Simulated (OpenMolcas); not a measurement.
# BN (boron nitride), step by step

Aim: a single-point energy (UHF/STO-3G), then the energy (CASSCF(6,6)/STO-3G), then a single-point energy (CASPT2(6,6)/STO-3G), then the energy (SC-NEVPT2(6,6)/STO-3G), then a single-point energy (MRCI(6,6)/STO-3G) of BN (boron nitride). 

Program for the calculation: OpenMolcas 26.06.

## 1. Starting point

The species is BN (2 atoms), meant as a triplet with charge 0. As SMILES, `B#N`. The B1–N2 distance was set to 2.302 Å, away from the relaxed value.

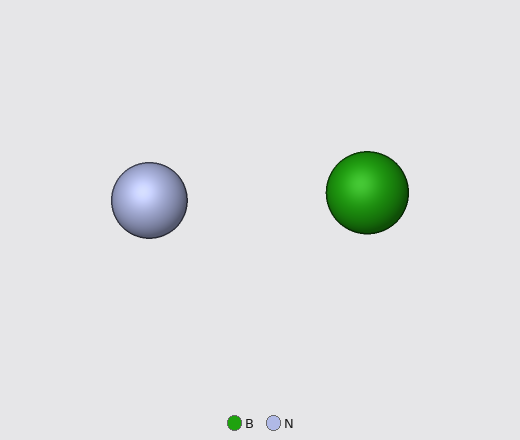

Viewed from a chosen angle; boron green, nitrogen light blue.

## 2. The energy at UHF/STO-3G (run 1)

Contents of step1.inp:

```
&GATEWAY
 BasLib
 $CurrDir
 Coord
 2
 angstrom
 B        0.000000       0.000000      -1.010150
 N        0.000000       0.000000       1.291950
 Basis
 STO-3G
 Group
 NoSym

&SEWARD

&SCF
 UHF
 Spin
 3
 Scramble
 0.25
 PrOrbitals
 1 1
```

The basis set STO-3G is read from a file made from the Basis Set Exchange's data (not shown).

Run with:

```sh
$ export MOLCAS_MEM=1860
$ pymolcas step1.inp > step1.log
```

Log (excerpt; [...] marks lines left out):

```text
--- Start Module: gateway ---
[...]
--- Stop Module: gateway /rc=_RC_ALL_IS_WELL_ ---
--- Start Module: seward ---
[...]
      Basis functions           10
--- Stop Module: seward /rc=_RC_ALL_IS_WELL_ ---
--- Start Module: scf ---
[...]
       Convergence after  42 Iterations
[...]
::    Total SCF energy                                -77.8029138047
[...]
      Total spin, S                                     1.2250074154
[...]
      Total electronic charge=   12.000000
      Total            charge=   -0.000000
[...]
      Dipole Moment (debye):
      Origin of the operator (angstrom)=    0.0000    0.0000    0.2787
                   X=  6.3503E-02               Y=  3.4441E-04               Z= -8.0452E-01           Total=  8.0702E-01
      Quadrupole Moment (debye*angstrom):
[...]
--- Stop Module: scf /rc=_RC_ALL_IS_WELL_ ---
[...]
```

It took 3.6 s on 1 thread of Arm Neoverse N1, shared host; peak memory 0.37 GiB.

## 3. A single-point energy at CASSCF(6,6)/STO-3G (run 2)

Contents of step2.inp:

```
&GATEWAY
 BasLib
 $CurrDir
 Coord
 2
 angstrom
 B        0.000000       0.000000      -1.010150
 N        0.000000       0.000000       1.291950
 Basis
 STO-3G
 Group
 NoSym

&SEWARD

&RASSCF
 FileOrb
 $CurrDir/step1.UnaOrb
 Spin
 3
 Nactel
 6 0 0
 Inactive
 3
 Ras2
 6
 OrbListing
 Nothing
```

The basis set STO-3G is read from a file made from the Basis Set Exchange's data (not shown).

Run with:

```sh
$ export MOLCAS_MEM=1860
$ pymolcas step2.inp > step2.log
```

Log (excerpt; [...] marks lines left out):

```text
--- Start Module: gateway ---
[...]
--- Stop Module: gateway /rc=_RC_ALL_IS_WELL_ ---
--- Start Module: seward ---
[...]
      Basis functions           10
--- Stop Module: seward /rc=_RC_ALL_IS_WELL_ ---
--- Start Module: rasscf ---
[...]
      Number of active orbitals                  6
[...]
      Spin quantum number                      1.0
[...]
      Active orbitals                            6
[...]
      Number of CSFs                           189
[...]
      Number of root(s) required                 1
[...]
      Convergence after  8 iterations
[...]
      printout of CI-coefficients larger than  0.05 for root  1
      energy=     -77.909137
      conf/sym  111111     Coeff  Weight
             1  22uu00  -0.85679 0.73409
            13  2uduu0   0.23192 0.05379
            29  2uudu0  -0.13342 0.01780
            30  2uuud0  -0.19166 0.03673
            74  20uu20   0.34121 0.11643
            98  02uu02   0.16110 0.02595
[...]
      Natural orbitals and occupation numbers for root  1
      sym 1:   1.925559   1.639689   1.000000   0.998313   0.359784   0.076654
      ************************************************************************************************************************
      *                                                    Final results                                                     *
[...]
::    RASSCF root number  1 Total energy:    -77.90913673
[...]
      Total electronic charge=   12.000000
      Total            charge=   -0.000000
[...]
      Dipole Moment (debye):
      Origin of the operator (angstrom)=    0.0000    0.0000    0.2787
                   X=  7.4021E-06               Y=  1.3353E-06               Z= -7.5202E-01           Total=  7.5202E-01
      Quadrupole Moment (debye*angstrom):
[...]
--- Stop Module: rasscf /rc=_RC_ALL_IS_WELL_ ---
[...]
```

Run time: 2.8 s. Hardware: 1 thread of Arm Neoverse N1, shared host; peak memory 0.37 GiB.

## 4. The energy at CASPT2(6,6)/STO-3G (run 3)

Contents of step3.input:

```
* BN CASPT2

&GATEWAY
 BasLib = $CurrDir
 Coord
 2
 angstrom
 B        0.000000       0.000000      -1.010150
 N        0.000000       0.000000       1.291950
 Basis = STO-3G
 Group = NoSym

&SEWARD

&RASSCF
 FileOrb = $CurrDir/step2.RasOrb
 Spin = 3
 Nactel = 6 0 0
 Inactive = 3
 Ras2 = 6
 OrbListing = Nothing

&CASPT2
 Imaginary = 0.1
 Frozen = 2
```

The basis set STO-3G is read from a file made from the Basis Set Exchange's data (not shown).

Run with:

```sh
$ export MOLCAS_MEM=1860
$ pymolcas step3.input > step3.log
```

Log:

```text
--- Start Module: gateway ---

                                              &GATEWAY

                       available to each process: 1.9 GB of memory, 1 thread

 Basis Set     1 Label: B.STO-3G
 Basis set is read from library:.
 basistype.tbl is not found

 Basis Set     2 Label: N.STO-3G
 Basis set is read from library:.
 basistype.tbl is not found

++    Symmetry information:
      ---------------------

                    Character Table for C1

                             E
                    a        1  x, y, xy, Rz, z, xz, Ry, yz, Rx, I
--

++    Basis set information:
      ----------------------

      Basis set label: B.STO-3G.........

      Electronic valence basis set:
      ------------------
      Associated Effective Charge   5.000000 au
      Associated Actual Charge      5.000000 au
      Nuclear Model: Point charge

      Shell  nPrim  nBasis  Cartesian Spherical Contaminant
         s       6       2        X
         p       3       1        X

      Basis set label: N.STO-3G.........

      Electronic valence basis set:
      ------------------
      Associated Effective Charge   7.000000 au
      Associated Actual Charge      7.000000 au
      Nuclear Model: Point charge

      Shell  nPrim  nBasis  Cartesian Spherical Contaminant
         s       6       2        X
         p       3       1        X
--

++    Molecular structure info:
      -------------------------

                    ************************************************
                    **** Cartesian Coordinates / bohr, angstrom ****
                    ************************************************

     Center  Label                x              y              z                     x              y              z
        1      B1               0.000000       0.000000      -1.908907              0.000000       0.000000      -1.010150
        2      N2               0.000000       0.000000       2.441432              0.000000       0.000000       1.291950
--

            Nuclear Potential Energy              8.04535093 au

--- Stop Module: gateway /rc=_RC_ALL_IS_WELL_ ---

--- Start Module: seward ---

                                              &SEWARD

                       available to each process: 1.9 GB of memory, 1 thread

               SEWARD will generate:
                  Multipole Moment integrals up to order  2
                  Kinetic Energy integrals
                  Nuclear Attraction integrals (point charge)
                  One-Electron Hamiltonian integrals
                  Velocity integrals
                  Orbital angular momentum around (  0.0000   0.0000   0.5266 )
                  Velocity quadrupole around (  0.0000   0.0000   0.5266 )
                  Two-Electron Repulsion integrals

                   Integrals are discarded if absolute value <: 1.00E-14
                   Integral cutoff threshold is set to       <: 1.00E-16

            Nuclear Potential Energy              8.04535093 au

      Basis set specifications :
      Symmetry species         a
      Basis functions           10

--- Stop Module: seward /rc=_RC_ALL_IS_WELL_ ---

--- Start Module: rasscf ---

                                              &RASSCF

                       available to each process: 1.9 GB of memory, 1 thread

      Header of the ONEINT file:
      --------------------------

      OrdInt status: non-squared

      Cartesian coordinates in angstrom:
      -----------------------------------------------------
      No.  Label        X            Y            Z
      -----------------------------------------------------
       1   B1         0.00000000   0.00000000  -1.01015000
       2   N2         0.00000000   0.00000000   1.29195000
      -----------------------------------------------------
      Nuclear repulsion energy =    8.04535093

++    Wave function specifications:
      -----------------------------

      Number of closed shell electrons           6
      Number of electrons in active shells       6
      Max number of holes in RAS1 space          0
      Max nr of electrons in RAS3 space          0
      Number of inactive orbitals                3
      Number of active orbitals                  6
      Number of secondary orbitals               1
      Spin quantum number                      1.0
      State symmetry                             1
--

++    Orbital specifications:
      -----------------------

      Symmetry species                           1
                                                 a
      Frozen orbitals                            0
      Inactive orbitals                          3
      Active orbitals                            6
      RAS1 orbitals                              0
      RAS2 orbitals                              6
      RAS3 orbitals                              0
      Secondary orbitals                         1
      Deleted orbitals                           0
      Number of basis functions                 10
--

++    CI expansion specifications:
      ----------------------------

      Number of CSFs                           189
      Number of determinants                   225
      Number of root(s) required                 1
      Root chosen for geometry opt.              1
      CI root used                               1

      highest root included in the CI            1
      max. size of the explicit Hamiltonian    189
--

++    Optimization specifications:
      ----------------------------

      RASSCF algorithm: Conventional
      Maximum number of macro iterations       200
      Maximum number of SX iterations          100
      Threshold for RASSCF energy            1.000E-08
      Threshold for max MO rotation          1.000E-01
      Threshold for max BLB element          1.000E-04
      Level shift parameter                  5.000E-01
      Make Quasi-Newton update
--

      The MO-coefficients are taken from the file:
      step2.RasOrb
      Title: RASSCF average (pseudo-natural) orbitals

      Total molecular charge    0.00

      ************************************************************************************************************************
      *                                            Wave function control section                                             *
      ************************************************************************************************************************

                                         RASSCF iterations: Energy and convergence statistics
                                         ----------------------------------------------------

          iter iter root      energy       change     param      element    value   shift minimum  type update hh:mm:ss
 Nr of preliminary CI iterations:   1
        1   1    2    1   -77.90913673    0.00E+00  -8.82E-07    3   7 1  8.90E-07   0.20   0.00    SX    NO    0:00:00
        2   1    2    1   -77.90913673   -1.46E-12  -5.02E-07    3   7 1  5.06E-07   0.20   0.00    SX    NO    0:00:00
        3   1    2    1   -77.90913673   -5.54E-13  -2.86E-07    3   7 1  2.87E-07   0.20   0.00    SX    NO    0:00:00
        4   1    2    1   -77.90913673   -2.84E-14   1.63E-07    3   7 1  1.62E-07   0.20   0.00    SX    NO    0:00:00
      Convergence after  4 iterations
        5   1    2    1   -77.90913673   -4.26E-14   1.63E-07    3   7 1  9.03E-08   0.20   0.00    SX    NO    0:00:00

      ************************************************************************************************************************
                                                      Wave function printout:
                       occupation of active orbitals, and spin coupling of open shells (u,d: Spin up or down)
      ************************************************************************************************************************

      Note: transformation to natural orbitals
      has been made, which may change the order of the CSFs.

      printout of CI-coefficients larger than  0.05 for root  1
      energy=     -77.909137
      conf/sym  111111     Coeff  Weight
             1  22uu00  -0.85679 0.73409
            13  2uduu0   0.23192 0.05379
            29  2uudu0  -0.13342 0.01780
            30  2uuud0  -0.19166 0.03673
            74  20uu20   0.34121 0.11643
            98  02uu02   0.16110 0.02595
           189  00uu22  -0.06612 0.00437

      Natural orbitals and occupation numbers for root  1
      sym 1:   1.925559   1.639689   1.000000   0.998313   0.359784   0.076654

      ************************************************************************************************************************
      *                                                    Final results                                                     *
      ************************************************************************************************************************

++    Final optimization conditions:
      ------------------------------

      Average CI energy                             -77.90913673
      RASSCF energy for state  1                    -77.90913673
      Super-CI energy                                -0.00000000
      RASSCF energy change                           -0.00000000
      Max change in MO coefficients              -1.671E-07
      Max non-diagonal density matrix element     1.631E-07
      Maximum BLB matrix element                  9.033E-08
      (orbital pair   3,   7 in symmetry   1)
      Norm of electronic gradient            1.202E-07
--

      Final state energy(ies):
      ------------------------

::    RASSCF root number  1 Total energy:    -77.90913673
      Von Neumann Entropy (Root   1) =  1.91355

      Mulliken population analysis for root number:  1
      -----------------------------------------------

++    Molecular charges:
      ------------------

      Mulliken charges per centre
      ---------------------------

                B1      N2
      Total    4.9162  7.0838

      N-E      0.0838 -0.0838

      Total electronic charge=   12.000000

      Total            charge=   -0.000000
--

      Expectation values of various properties for root number:  1
      -----------------------------------------------------------

++    Molecular properties:
      ---------------------

      Charge (e):
                      =   -0.0000
      Dipole Moment (debye):
      Origin of the operator (angstrom)=    0.0000    0.0000    0.2787
                   X=  7.4388E-07               Y=  1.0735E-06               Z= -7.5202E-01           Total=  7.5202E-01
      Quadrupole Moment (debye*angstrom):
      Origin of the operator (angstrom)=    0.0000    0.0000    0.2787
                  XX= -8.8205E+00              XY= -7.5556E-04              XZ=  6.4663E-07              YY= -8.6812E+00
                  YZ= -4.8037E-06              ZZ= -1.1923E+01
      In traceless form (debye*angstrom)
                  XX=  1.4819E+00              XY= -1.1333E-03              XZ=  9.6995E-07              YY=  1.6907E+00
                  YZ= -7.2056E-06              ZZ= -3.1726E+00
--

      Mulliken spin population analysis for root number:  1
      ---------------------------------------------------

++    Molecular charges:
      ------------------

      Mulliken spin population per centre
      ---------------------------

                B1      N2
      Total   -0.3404  2.3404

      Total electronic spin=    2.000000
--

      Average orbitals are written to the RASORB file
      Natural orbitals for root   1 are written to the RASORB.1 file
      Spin density orbitals for root   1 are written to the SPDORB.1 file

--- Stop Module: rasscf /rc=_RC_ALL_IS_WELL_ ---

--- Start Module: caspt2 ---

                                              &CASPT2

                       available to each process: 1.9 GB of memory, 1 thread

 ###############################################################################
 ###    WARNING: User changed nr of frozen orbitals.                         ###
 ###############################################################################

++    Wave function specifications:
      -----------------------------

      Number of closed shell electrons           2
      Number of electrons in active shells       6
      Max number of holes in RAS1 space          0
      Max number of electrons in RAS3 space      0
      Number of inactive orbitals                1
      Number of active orbitals                  6
      Number of secondary orbitals               1
      Spin quantum number                      1.0
      State symmetry                             1
      Number of CSFs                           189
      Number of CASSCF root(s) available         1
      CASPT2 state passed to geometry opt.       1
      A file JOBMIX will be created
      This is a CASSCF or RASSCF reference function
--

++    Orbital specifications:
      -----------------------

      Symmetry species                           1
                                                 a
      Frozen orbitals                            2
      Inactive orbitals                          1
      Active orbitals                            6
      Secondary orbitals                         1
      Deleted orbitals                           0
      Number of basis functions                 10
--

++    CASPT2 specifications:
      ----------------------

      Type of calculation                        SS-CASPT2
      Fock operator                              state-specific
      IPEA shift                                 0.25
      Real shift                                 0.00
      Imaginary shift                            0.10
      The input orbitals will be transformed to quasi-canonical
--

--------------------------------------------------------------------------------
 Estimated memory requirements:
  POLY3 :                   263366
  RHS:                      273996
  SIGMA :                   250864
  PRPCTL:                        0
 Available workspace:    232486783

++ CASPT2 computation for group   1

********************************************************************************
 Multi-State initialization phase begins for group   1
--------------------------------------------------------------------------------
********************************************************************************
 Compute H0 matrices for state    1
--------------------------------------------------------------------------------
--------------------------------------------------------------------------------
 H0 matrices have been computed.

********************************************************************************
  CASPT2 EQUATION SOLUTION
--------------------------------------------------------------------------------
 Invalid disk address                    -8
 I/O error in DaFile_checkarg
 Unit =                    45

--- Stop Module: caspt2 /rc=-6 ---

.########################.
.# Non-zero return code #.
.########################.

    Timing: Wall=2.44 User=1.85 System=0.46
```

Wall time 2.8 s (1 thread of Arm Neoverse N1, shared host); peak memory 0.37 GiB.

The run ended with an error.

(Part 1 of 2 ends here.)
